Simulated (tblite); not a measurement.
## Frequency calculation of C3H2AlFN (charge +1)

System: C3H2AlFN, charge +1.
Method: GFN2-xTB harmonic vibrations, gas phase (tblite 0.8.0).

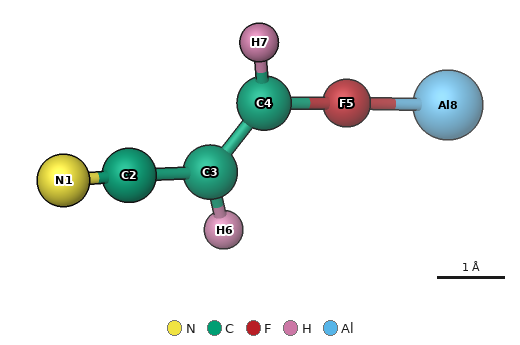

**Figure 1.** The structure (ball-and-stick view, seen at a tilt; atoms are numbered from 1 in the order of the input). Sticks mark near contacts. Bond lengths as drawn: Al–F 1.80 Å, C–C 1.31 to 1.42 Å, C–F 1.46 Å, C–H 1.08 Å and C–N 1.14 Å.

Input:
```
{"job": {"kind": "ir", "xc": "GFN2-xTB", "basis": "xTB"}, "charge": 1, "multiplicity": 1}
N      2.661592    -0.104267     0.920579
C      1.639317     0.094430     0.453284
C      0.380530     0.392161    -0.134769
C     -0.526715    -0.545065    -0.300225
F     -1.803720    -0.186377    -0.910115
H      0.234131     1.426401    -0.427090
H     -0.514293    -1.594787    -0.059089
Al    -3.369281     0.287089    -1.667634
```

The first line tells a small driver script what to run in tblite; the rest is the geometry in Å.

Hardware: 1 CPU thread, shared host.

Command:
```bash
OMP_NUM_THREADS=1 python <driver script> task.json out
```

Log:
```
mode    cm-1     km/mol
  1      69.1      0.96
  2      77.9      1.67
  3     174.7      7.44
  4     205.4      9.18
  5     308.9     12.66
  6     434.5     16.94
  7     492.1      0.34
  8     532.3     90.61
  9     714.2      4.38
 10     747.8    318.27
 11     938.8     65.61
 12     999.6     10.27
 13    1131.3     13.71
 14    1183.6      2.76
 15    1643.7     26.78
 16    2381.4     25.92
 17    3040.3      9.74
 18    3110.9     35.98
ZPE 108.778  H(298)-E 129.651  G(298)-E 27.496 kJ/mol  S 342.63 J/(mol K)
```

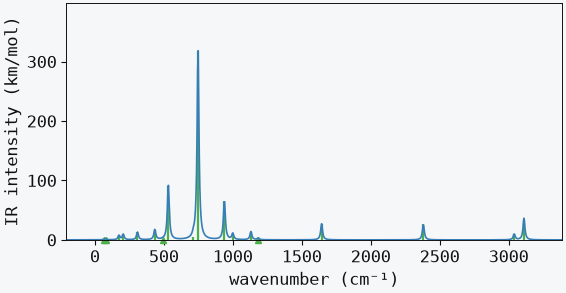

**Figure 2.** Harmonic infrared spectrum, unscaled: sticks (degenerate modes added up, dark ones marked on the axis) with a Lorentzian envelope of 16 cm⁻¹ full width, scaled to the tallest stick. 18 modes from 69 to 3111 cm⁻¹, none imaginary. The strongest line is at 748 cm⁻¹ (318 km/mol).

Key numbers:

| quantity | value |
| --- | --- |
| outcome | converged |
| total energy | −424.2770 eV |
| zero-point energy | 25.9990 kcal/mol |
| peak memory | 0.49 GiB |

Run time: the GFN2-xTB harmonic vibrations run behind this (8 atoms in its input) took 0.15 s on one thread of Arm Neoverse V2. The machine was shared with other jobs.
